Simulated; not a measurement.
## The honeycomb SnTe bilayer (AB) between two gates

Aim: screening and gap of the neutral honeycomb SnTe bilayer (AB) between oppositely charged gates.

Method: plane-wave DFT, PBE-D3(BJ), built-in PAW.

### 1. The starting structure

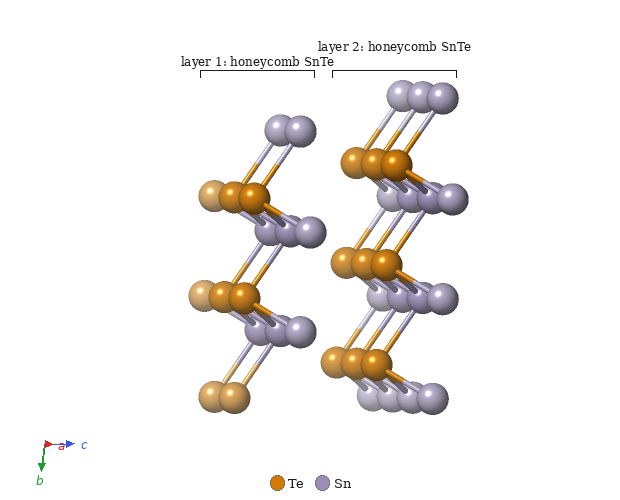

The cell as given, from the side, with the c axis across the page (tellurium orange, tin purple). 2×2×1 cells are drawn. Some periodic images of atoms are drawn too.

The cell holds 4 atoms: 2 Te and 2 Sn. Cell: a = 4.180 Å, b = 4.180 Å, c = 44.030 Å, α = 90.0°, β = 90.0°, γ = 120.0°. Regions: layer 1: honeycomb SnTe, 2 atoms (1 Te and 1 Sn); layer 2: honeycomb SnTe, 2 atoms (1 Te and 1 Sn). Vacuum lies along c.

Coordinates:

```cif
data_structure
_symmetry_space_group_name_H-M 'P 1'
_symmetry_Int_Tables_number 1
_cell_length_a 4.1800
_cell_length_b 4.1800
_cell_length_c 44.0300
_cell_angle_alpha 90.000
_cell_angle_beta 90.000
_cell_angle_gamma 120.000
_cell_volume 666.24
loop_
_atom_site_label
_atom_site_type_symbol
_atom_site_fract_x
_atom_site_fract_y
_atom_site_fract_z
_atom_site_occupancy
Te1 Te 0.66667 0.33333 0.42585 1
Sn2 Sn 0.33333 0.66667 0.46423 1
Te3 Te 0.00000 0.00000 0.53577 1
Sn4 Sn 0.66667 0.33333 0.57415 1
```

### 2. Relaxation

The starting cell is a guess, so the in-plane lattice and the atoms are relaxed first, with the slab cut off from its images along the normal.

Input file input.yaml:

```yaml
crystal:
  lattice:
    - [4.18, 0.0, 0.0]
    - [-2.09, 3.6199861878, 0.0]
    - [0.0, 0.0, 44.0300000007]
  atoms:
    - { symbol: Te, position: [0.6666666667, 0.3333333333, 0.4258460141] }
    - { symbol: Sn, position: [0.3333333333, 0.6666666667, 0.4642289348] }
    - { symbol: Te, position: [0.0, 0.0, 0.5357710652] }
    - { symbol: Sn, position: [0.6666666667, 0.3333333333, 0.5741539859] }
  periodic: [true, true, false]
kpoints:
  mp_grid: { grid: [12, 12, 1] }
hamiltonian:
  xc: pbe
  dispersion: d3bj
scf:
  occupations: { method: fermi_dirac, width: 0.05 }
  convergence: { dr2_threshold: 1.0e-09 }
relax:
  f_tol: 0.004
  max_steps: 90
  cell: {}
output:
  write_potential: true
  write_density: true
  volumetric_format: npy
```

Command:

```sh
$ dft run input.yaml --threads 4 --pin off --max-ram 12288MiB --backend cpu --events-out ev --progress --plain --runs-dir out
```

Numbers of over 12 decimals in the logs are rounded to 6 here.

What it wrote:

```text
Warning: relax.cell: scf.convergence.dr2_threshold = 1e-9 eV is looser than the 1.46390968582e-10 eV advised for a relaxation that steers and ends on the stress (1e-10 eV for each atom of the cell: 4, times the square of relax.cell.stress_2d_tol = 0.05 N/m over 16.5 Å (the atoms' height at the walk's start and 5 Å past either face), 3.025e-2 GPa, over a crystal's default 0.05). What an SCF threshold leaves in a stress goes as its square root, and in the free energy as the threshold itself, and one threshold admits the most on a small cell: [figures from the program's tests cut] Set scf.convergence.dr2_threshold to 1.46390968582e-10 eV or tighter. [rest of the remark cut]
Engine: dft, aarch64-unknown-linux-gnu
Pseudopotentials: kind: paw
Pseudopotential: Te, paw, valence charge 16, recommended cutoff 420 eV (normal), Te.paw
Pseudopotential: Sn, paw, valence charge 14, recommended cutoff 420 eV (normal), Sn.paw
Functional definition: PBE
  parameter kappa = 0.804
  parameter beta = 0.066725
  exchange = pbe_x(kappa = kappa, mu = beta*pi^2/3)
  correlation = pbe_c(beta = beta)
Crystal: 4 atoms, lattice volume = 666.242 Å³
Basis set: ecut = 420 eV, 12873 PW (Γ), exchange–correlation on 60×60×600 points (8 copies of the dense FFT grid, shifted against one another)
Bands: 36, of which v1, the nominal top of the filled ones, is band 30 counted from 1 (29 counted from 0)
Symmetry: 6 space group operations
Space group: P3m1 (ITA 156), of the structure as read, at distance tolerance 8.7e-5 Å
k-points: 19 of 144 (time reversal used)
Non-local potential: Te, projectors of the file, l = 0: 2, l = 1: 2, l = 2: 2, l = 3: 2
Non-local potential: Sn, projectors of the file, l = 0: 2, l = 1: 2, l = 2: 2, l = 3: 2
PAW form: soft (Blöchl's): semilocal exchange-correlation on the pseudo side does not see the compensation charge
PAW one-centre angular grid: Te, 590 points (default); XC on 64 Gauss nodes
PAW one-centre angular grid: Sn, 590 points (default); XC on 64 Gauss nodes
Initial density: superposition of atomic densities (neutral atoms: chi_scale 0, normalization atom), corrected by the library's trained network
Initial wavefunctions: pseudopotential atomic-orbital guess
Functional: x = pbe(κ = 0.804, μ = 0.219515), c = pbe(β = 0.066725)
SCF iter   1: F=—  HF=-26010.187902 eV  |F-HF|=—  |Δ(HF+E_count)|=         —  Δρ=9.65e-4  dr2=1.04e-1  ethr=1.77e-3  ⟨swp⟩=14.9  Hψ=4275  notcnv=0
preconditioner: auto → Resta (q_TF=auto, 1.827 Å⁻¹)  ε∞=1.8  [insulator: Δε(μ)=0.884 eV  Ē_g=7.396 eV  σ=0.050 eV  W_gap=1.00  n_scr=66 (ndim 8)  ℏωp=6.4 eV  f_vac=0.756  D(μ)=0.00/eV (n_scr^D=0)  ε∞_Penn≈1.8  vacuum switching on, ρ_ref=4.0e-3 e/Å³]
SCF iter   2: F=—  HF=-26010.204770 eV  |F-HF|=—  |Δ(HF+E_count)|=   1.69e-2  Δρ=1.75e-3  dr2=4.89e-1  ethr=1.74e-4  ⟨swp⟩=5.4  Hψ=1827  notcnv=0  defer=14
SCF iter   3: F=—  HF=-26010.171263 eV  |F-HF|=—  |Δ(HF+E_count)|=   3.35e-2  Δρ=5.02e-4  dr2=3.05e-2  ethr=1.74e-4  ⟨swp⟩=4.3  Hψ=1093  notcnv=0  defer=14
SCF iter   4: F=—  HF=-26010.169528 eV  |F-HF|=—  |Δ(HF+E_count)|=   1.73e-3  Δρ=2.19e-4  dr2=1.46e-3  ethr=5.09e-5  ⟨swp⟩=1.7  Hψ=868  notcnv=0  defer=15
SCF iter   5: F=—  HF=-26010.169997 eV  |F-HF|=—  |Δ(HF+E_count)|=   4.69e-4  Δρ=1.55e-4  dr2=1.31e-3  ethr=2.43e-6  ⟨swp⟩=3.5  Hψ=1125  notcnv=0  defer=15
SCF iter   6: F=—  HF=-26010.169906 eV  |F-HF|=—  |Δ(HF+E_count)|=   9.02e-5  Δρ=6.81e-5  dr2=1.12e-4  ethr=2.18e-6  ⟨swp⟩=2.0  Hψ=761  notcnv=0  defer=15
SCF iter   7: F=—  HF=-26010.169910 eV  |F-HF|=—  |Δ(HF+E_count)|=   3.74e-6  Δρ=2.14e-5  dr2=1.30e-5  ethr=1.87e-7  ⟨swp⟩=3.2  Hψ=1097  notcnv=0  defer=15
SCF iter   8: F=—  HF=-26010.169905 eV  |F-HF|=—  |Δ(HF+E_count)|=   4.71e-6  Δρ=8.43e-6  dr2=1.51e-6  ethr=2.17e-8  ⟨swp⟩=2.0  Hψ=813  notcnv=0  defer=15
SCF iter   9: F=—  HF=-26010.169764 eV  |F-HF|=—  |Δ(HF+E_count)|=   1.41e-4  Δρ=2.40e-6  dr2=6.86e-8  ethr=2.52e-9  ⟨swp⟩=3.2  Hψ=1259  notcnv=0  defer=15
SCF iter  10: F=—  HF=-26010.169764 eV  |F-HF|=—  |Δ(HF+E_count)|=   2.31e-8  Δρ=8.08e-7  dr2=6.84e-9  ethr=1.14e-10  ⟨swp⟩=2.6  Hψ=1204  notcnv=0  defer=16
SCF iter  11: F=-26010.169764 eV  HF=-26010.169764 eV  |F-HF|=5.97e-10  |Δ(HF+E_count)|=   2.17e-9  Δρ=1.56e-7  dr2=2.31e-10  ethr=1.67e-12  ⟨swp⟩=9.9  Hψ=5102  notcnv=0
SCF 1 converged in 11 iterations: F = -26010.169764 eV  dr2 = 2.31e-10
  greatest PAW one-centre occupation: 0.998 electrons in one spin orbital (limit 2), on the Te atom at site 2 (counted from 0), in its partial waves of l = 2
relax step   1: F+E_penalty+E_count = -26010.16976426 eV  Δ(F+E_penalty+E_count) = +0.000e0 eV  max|allowed force component| = 1.108e-1 eV/Å  Δτ_max = 0.0000 Å  P = -0.303 N/m  Ω = 666.242 Å³  fix = [c, alpha, beta]  reactions: c +0.000 N/m  (11 SCF iters, accepted)
Crystal: 4 atoms, lattice volume = 663.428 Å³
Basis set: ecut = 420 eV, 12813 PW (Γ), exchange–correlation on 60×60×600 points (8 copies of the dense FFT grid, shifted against one another)
Initial density: handed on by an earlier stage of this run
Initial wavefunctions: those handed on with the density
iter 1 solved again at ethr=9.09e-5 eV; its pass at ethr=3.10e-3 eV (dr2=5.45e-2 eV) is discarded
SCF iter   1: F=—  HF=-26010.183650 eV  |F-HF|=—  |Δ(HF+E_count)|=         —  Δρ=3.36e-3  dr2=5.46e-2  ethr=9.09e-5  ⟨swp⟩=2.3  Hψ=4596  notcnv=0
preconditioner: auto → Resta (q_TF=auto, 1.828 Å⁻¹)  ε∞=1.7  [insulator: Δε(μ)=0.459 eV  Ē_g=7.502 eV  σ=0.050 eV  W_gap=0.98  n_scr=66 (ndim 8)  ℏωp=6.4 eV  f_vac=0.766  D(μ)=0.05/eV (n_scr^D=0)  ε∞_Penn≈1.7  vacuum switching on, ρ_ref=4.1e-3 e/Å³]
SCF iter   2: F=—  HF=-26010.183255 eV  |F-HF|=—  |Δ(HF+E_count)|=   3.95e-4  Δρ=1.71e-3  dr2=3.05e-2  ethr=9.09e-5  ⟨swp⟩=3.0  Hψ=1026  notcnv=0
SCF iter   3: F=—  HF=-26010.189610 eV  |F-HF|=—  |Δ(HF+E_count)|=   6.36e-3  Δρ=1.35e-3  dr2=9.48e-2  ethr=5.09e-5  ⟨swp⟩=3.8  Hψ=1405  notcnv=0  recentre
SCF iter   4: F=—  HF=-26010.184238 eV  |F-HF|=—  |Δ(HF+E_count)|=   5.37e-3  Δρ=6.19e-4  dr2=2.98e-2  ethr=5.09e-5  ⟨swp⟩=3.4  Hψ=1015  notcnv=0  defer=8
SCF iter   5: F=—  HF=-26010.182550 eV  |F-HF|=—  |Δ(HF+E_count)|=   1.69e-3  Δρ=2.48e-4  dr2=3.61e-4  ethr=4.97e-5  ⟨swp⟩=1.8  Hψ=828  notcnv=0  defer=8
SCF iter   6: F=—  HF=-26010.182493 eV  |F-HF|=—  |Δ(HF+E_count)|=   5.70e-5  Δρ=6.07e-5  dr2=4.40e-5  ethr=6.02e-7  ⟨swp⟩=3.2  Hψ=1339  notcnv=0  defer=8
SCF iter   7: F=—  HF=-26010.182498 eV  |F-HF|=—  |Δ(HF+E_count)|=   5.21e-6  Δρ=2.16e-5  dr2=2.46e-6  ethr=7.34e-8  ⟨swp⟩=2.6  Hψ=1106  notcnv=0  defer=8
[...]
SCF iter   9: F=-26010.190055 eV  HF=-26010.190055 eV  |F-HF|=9.75e-10  |Δ(HF+E_count)|=   7.08e-9  Δρ=2.86e-7  dr2=7.59e-10  ethr=1.67e-12  ⟨swp⟩=9.9  Hψ=5691  notcnv=0
SCF 3 converged in 9 iterations: F = -26010.190055 eV  dr2 = 7.59e-10
relax step   3: F+E_penalty+E_count = -26010.19005518 eV  Δ(F+E_penalty+E_count) = -7.698e-3 eV  max|allowed force component| = 9.252e-2 eV/Å  Δτ_max = 0.0480 Å  P = +0.500 N/m  Ω = 670.571 Å³  energy of the carried Pulay correction = -1.408e-4 eV  fix = [c, alpha, beta]  reactions: c +0.000 N/m  (9 SCF iters, accepted)
[...]
relax step   4: F+E_penalty+E_count = -26010.19305493 eV  Δ(F+E_penalty+E_count) = -3.000e-3 eV  max|allowed force component| = 4.491e-2 eV/Å  Δτ_max = 0.0148 Å  P = +0.220 N/m  Ω = 675.892 Å³  energy of the carried Pulay correction = -3.126e-4 eV  fix = [c, alpha, beta]  reactions: c +0.000 N/m  (9 SCF iters, accepted)
[...]
relax step   5: F+E_penalty+E_count = -26010.19405385 eV  Δ(F+E_penalty+E_count) = -9.989e-4 eV  max|allowed force component| = 1.005e-2 eV/Å  Δτ_max = 0.0143 Å  P = +0.086 N/m  Ω = 679.345 Å³  energy of the carried Pulay correction = -4.233e-4 eV  fix = [c, alpha, beta]  reactions: c +0.000 N/m  (8 SCF iters, accepted)
[...]
relax step   6: F+E_penalty+E_count = -26010.19449862 eV  Δ(F+E_penalty+E_count) = -4.448e-4 eV  max|allowed force component| = 1.396e-2 eV/Å  Δτ_max = 0.0392 Å  P = +0.027 N/m  Ω = 685.120 Å³  energy of the carried Pulay correction = -6.073e-4 eV  fix = [c, alpha, beta]  reactions: c +0.000 N/m  (9 SCF iters, accepted)
[...]
relax step   7: F+E_penalty+E_count = -26010.19453697 eV  Δ(F+E_penalty+E_count) = -3.835e-5 eV  max|allowed force component| = 1.258e-2 eV/Å  Δτ_max = 0.0085 Å  P = -0.011 N/m  Ω = 685.115 Å³  energy of the carried Pulay correction = -6.071e-4 eV  fix = [c, alpha, beta]  reactions: c -0.000 N/m  (8 SCF iters, accepted)
[...]
relax step   8: F+E_penalty+E_count = -26010.19456520 eV  Δ(F+E_penalty+E_count) = -2.823e-5 eV  max|allowed force component| = 2.519e-4 eV/Å  Δτ_max = 0.0014 Å  P = -0.002 N/m  Ω = 684.917 Å³  energy of the carried Pulay correction = -6.008e-4 eV  fix = [c, alpha, beta]  reactions: c -0.000 N/m  (7 SCF iters, accepted)
Initial wavefunctions: pseudopotential atomic-orbital guess (no wavefunctions were taken with the density)
iter 1 solved again at ethr=1.05e-6 eV; its pass at ethr=3.10e-3 eV (dr2=6.32e-4 eV) is discarded
SCF iter   1: F=—  HF=-26010.191877 eV  |F-HF|=—  |Δ(HF+E_count)|=         —  Δρ=8.20e-5  dr2=1.25e-6  ethr=1.05e-6  ⟨swp⟩=5.7  Hψ=6859  notcnv=0
eigensolver tolerance schedule: the retry pair's looser diagonalisation over-reported the residual by 504.77 of it (diagonalisation noise at 0.21 of the residual, at the tolerance the schedule requests for it); recorded, not acted on — ethr = c·dr2/N_el stays at c = 1.0e-1
SCF iter   2: F=—  HF=-26010.193995 eV  |F-HF|=—  |Δ(HF+E_count)|=   2.12e-3  Δρ=4.10e-5  dr2=7.13e-7  ethr=2.08e-9  ⟨swp⟩=3.8  Hψ=1541  notcnv=0
SCF iter   3: F=—  HF=-26010.194900 eV  |F-HF|=—  |Δ(HF+E_count)|=   9.05e-4  Δρ=1.68e-5  dr2=6.17e-6  ethr=1.19e-9  ⟨swp⟩=3.1  Hψ=1026  notcnv=0  recentre
SCF iter   4: F=—  HF=-26010.195088 eV  |F-HF|=—  |Δ(HF+E_count)|=   1.88e-4  Δρ=7.58e-6  dr2=2.76e-7  ethr=1.19e-9  ⟨swp⟩=2.7  Hψ=863  notcnv=0
SCF iter   5: F=—  HF=-26010.195149 eV  |F-HF|=—  |Δ(HF+E_count)|=   6.05e-5  Δρ=3.49e-6  dr2=4.37e-8  ethr=4.61e-10  ⟨swp⟩=2.7  Hψ=863  notcnv=0
SCF iter   6: F=—  HF=-26010.195174 eV  |F-HF|=—  |Δ(HF+E_count)|=   2.51e-5  Δρ=7.35e-7  dr2=2.18e-9  ethr=7.28e-11  ⟨swp⟩=2.7  Hψ=900  notcnv=0
SCF iter   7: F=-26010.195176 eV  HF=-26010.195176 eV  |F-HF|=5.56e-8  |Δ(HF+E_count)|=   2.23e-6  Δρ=1.09e-7  dr2=1.22e-10  ethr=1.67e-12  ⟨swp⟩=16.2  Hψ=5283  notcnv=0
SCF 9 converged in 7 iterations: F = -26010.195176 eV  dr2 = 1.22e-10
relax step   9: F+E_penalty+E_count = -26010.19517597 eV  Δ(F+E_penalty+E_count) = -6.108e-4 eV  max|allowed force component| = 3.616e-4 eV/Å  Δτ_max = 0.0000 Å  P = -0.003 N/m  Ω = 684.917 Å³  fix = [c, alpha, beta]  reactions: c -0.000 N/m  stress off target by 2.61e-3 N/m on what of the cell is left free  SCF on the basis re-selected at this cell (its energy is not comparable with the rows above)  (7 SCF iters)
basis re-selected at this cell: Δ(F+E_penalty+E_count) = -6.108e-4 eV, ΔP = -0.000 N/m vs the last step (what re-selecting the basis moved, of the pressure what is left beyond the Pulay correction that the steps carried, after the strain that the cell walked since its last selection, with what the two solves' SCF thresholds leave and, on support functions, any second-order correction that the steps lacked; it is no m [...]
WARN: The output density's exchange-correlation potential varies sharply where the density is thin. Do not read a vacuum level from v_tot or v_xc, or from such a field of the output density. On a cell that repeats whose density bears no net charge and no dipole along the vacuum's axis use v_es (v_loc + v_h of the components); under efield.dipole_correction with no amplitude use v_es + v_field, which holds any externa [...]
SCF converged after 7 iterations
Free energy (F): -26010.195176 eV
Harris-Foulkes:  -26010.195176 eV  (|F-HF|=5.56e-8)
Internal energy: -26010.194498 eV  (E = F + TS)
E sigma→0 (E₀):  -26010.194837 eV
Entropy (-TS):   -0.000678 eV (-0.170 meV/atom)
Fermi energy:    -4.065593 eV
--- Per-component energies (eV) ---
  E_band       = -1527.849960
  E_kinetic    = 730.780322
  E_local      = -177211.038046  (includes V_loc(G=0)·N_el)
  E_nonlocal   = -685.741775
  E_hartree    = 88750.332149
  E_xc         = -1013.070696
  E_vxc        = -398.761484  (∫ρ·V_xc dr)
  E_paw        = -17593.094067  (= ΣΔE_a)
  E_vpaw       = -1463.751976  (= ΣTr[D̂ρ^β])
  E_aug_tail   = -0.000387  (compensation charges beyond the density's cutoff)
  E_ewald      = 81012.790633
  E_disp       = -1.152631  (pairwise vdW)
  E_smearing   = -0.000678  (= −TS)
  E_closure    = -0.000000  (closes the sum)
  Σ components = -26010.195176   (vs F -26010.195176, Δ=0.00e0)
--- Forces (eV/Å), atoms counted from 1 ---
  atom   1  Te    -0.00000000     0.00000000     0.00036190
  atom   2  Sn     0.00000000     0.00000000    -0.00032562
  atom   3  Te     0.00000000     0.00000000    -0.00006402
  atom   4  Sn     0.00000000    -0.00000000     0.00002883
  max |Σ_I F_I| component: 1.09e-6 eV/Å
--- 2D stress c σ (N/m, compression-positive) ---
       -0.002613      -0.000000      -0.000000
        0.000000      -0.002613       0.000000
       -0.000000       0.000000      -0.000000
  P = ½ c Tr σ = -0.0026 N/m
--- Band table (eV; the first three rows and the last of 19) ---
  k-point 0: bands = [... 26 lower, -5.8345, -5.1250, -5.1250, -4.4872, -3.6536, -2.1707, -2.1707, -2.1371, ... 2 higher]
  k-point 1: bands = [... 26 lower, -5.9450, -5.6448, -5.2260, -4.3086, -3.3550, -2.4344, -2.0766, -1.7877, ... 2 higher]
  k-point 2: bands = [... 26 lower, -6.2104, -5.9224, -5.4731, -4.4904, -3.2608, -2.4176, -1.9078, -1.7713, ... 2 higher]
  k-point 18: bands = [... 26 lower, -7.2419, -6.9966, -6.3079, -5.9988, -3.3097, -2.9693, -2.0719, -1.2329, ... 2 higher]
  the weakly bound empty levels are not read free of the cell's end (no_gap_told)
--- Relaxed structure (8 steps of the walk, 8 accepted, 1 SCFs on fresh bases) ---
  F+E_penalty+E_count = -26010.19517597 eV   max|allowed force component| = 3.616e-4 eV/Å   (the final SCF, on the basis selected at the relaxed cell)
  cell:  # Å, volume = 684.9165 Å³
    - [4.238178, 0, 0]
    - [-2.119089, 3.670370, 0]
    - [0, 0, 44.0300000007]
  atoms:
    - { symbol: Te, position: [0.666667, 0.333333, 0.430977] }
    - { symbol: Sn, position: [0.333333, 0.666667, 0.468422] }
    - { symbol: Te, position: [1.734723475815249e-17, -9.25185853848912e-17, 0.531437] }
    - { symbol: Sn, position: [0.666667, 0.333333, 0.569164] }
```

Wall time 1.8 min (4 threads of Arm Neoverse V1, shared host); peak memory 1.1 GiB; 7 min of CPU time.

Step by step:

| step | energy less that of the first step (eV) | largest force component (eV/Å) | volume (Å³) |
| --- | --- | --- | --- |
| 1 | 0.0000 | 0.1108 | 666.24 |
| 2 | -0.0126 | 0.0912 | 663.43 |
| 3 | -0.0203 | 0.0925 | 670.57 |
| 4 | -0.0233 | 0.0449 | 675.89 |
| 5 | -0.0243 | 0.0101 | 679.35 |
| 6 | -0.0247 | 0.0140 | 685.12 |
| 7 | -0.0248 | 0.0126 | 685.12 |
| 8 | -0.0248 | 0.0003 | 684.92 |
| 9* | -0.0254 | 0.0004 | 684.92 |

Relaxation steps marked * repeat the geometry before them on a plane-wave basis chosen anew for their cell, so energy and pressure can jump there.

The run keeps the 6 symmetry operations that it works with, so distortions that break them were not tested.

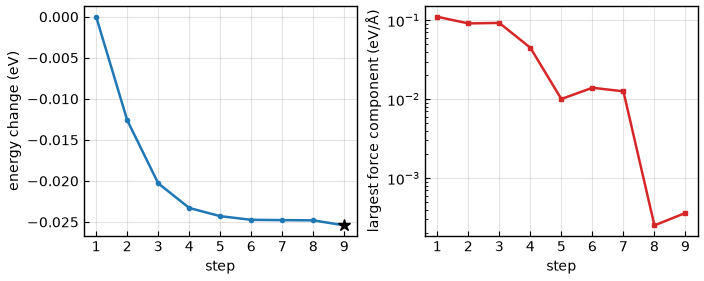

Energy and largest force along the relaxation. Stars mark steps on a basis chosen anew.

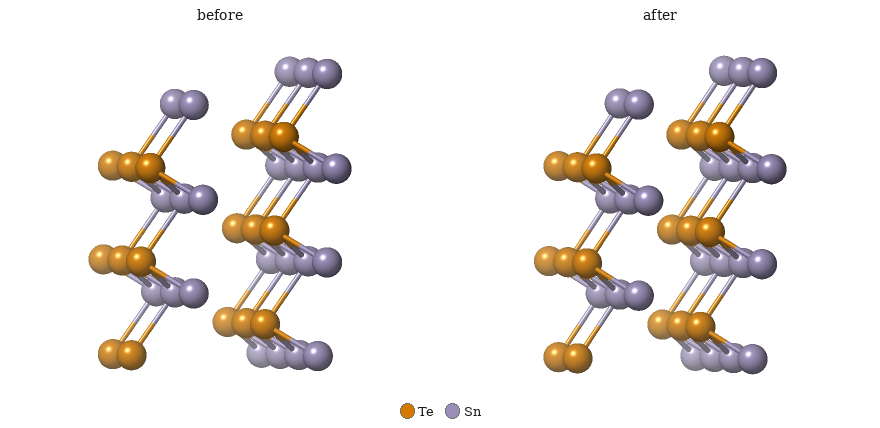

Before and after, at one scale.

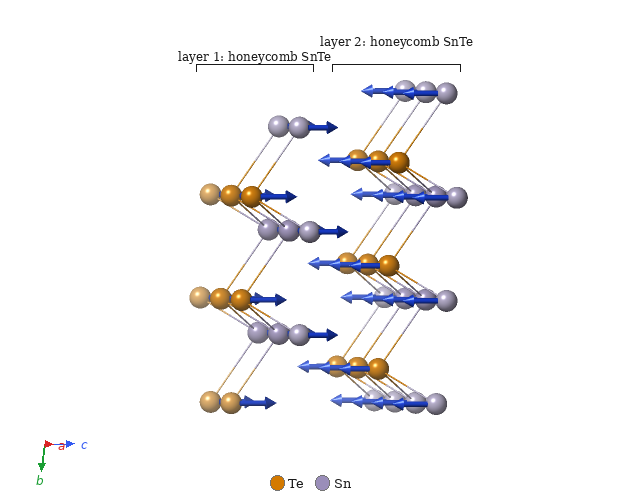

Displacements in the relaxation, exaggerated, measured against the changing cell; the longest in the cell stands for 0.23 Å. 2×2×1 cells are drawn. Some periodic images of atoms are drawn too.

| cell as run | before | after | change |
| --- | --- | --- | --- |
| a (Å) | 4.180 | 4.238 | +1.4 % |
| b (Å) | 4.180 | 4.238 | +1.4 % |

The atoms that moved most (Å, along periodic axes as changes of fractional coordinates times the final cell, across vacuum about the mean position):

| atom | dx | dy | dz | length |
| --- | --- | --- | --- | --- |
| Te1 | 0.000 | 0.000 | 0.226 | 0.226 |
| Sn4 | 0.000 | 0.000 | -0.220 | 0.220 |
| Te3 | 0.000 | 0.000 | -0.191 | 0.191 |
| Sn2 | 0.000 | 0.000 | 0.185 | 0.185 |

The relaxed structure:

```xyz
4
Lattice="4.2382 0.0000 0.0000 -2.1191 3.6704 0.0000 0.0000 0.0000 44.0300" Properties=species:S:1:pos:R:3
Te    2.1191    1.2235   18.9759
Sn    0.0000    2.4469   20.6246
Te    0.0000    0.0000   23.3992
Sn    2.1191    1.2235   25.0603
```

This step gave:

```
energy at zero smearing : -26010.1948 eV
```

The lattice constant a goes from 4.180 to 4.238 Å.

(Part 1 of 3 ends here.)

[Logs are printed without paths, hosts, clocks, repeated set-up lines and the standing remarks that a program may print on its own settings, such as how far it seeks lower states.]

[Hosts, paths, dates, database ids (printed as entryN), source tags and the programs' standing remarks are cut or masked in the printed files.]

[Maps of the electrostatic potential energy from the program leave out the sawtooth potential of an applied field or a dipole correction, so their vacuum need not be flat; planar profiles and work functions include it.]
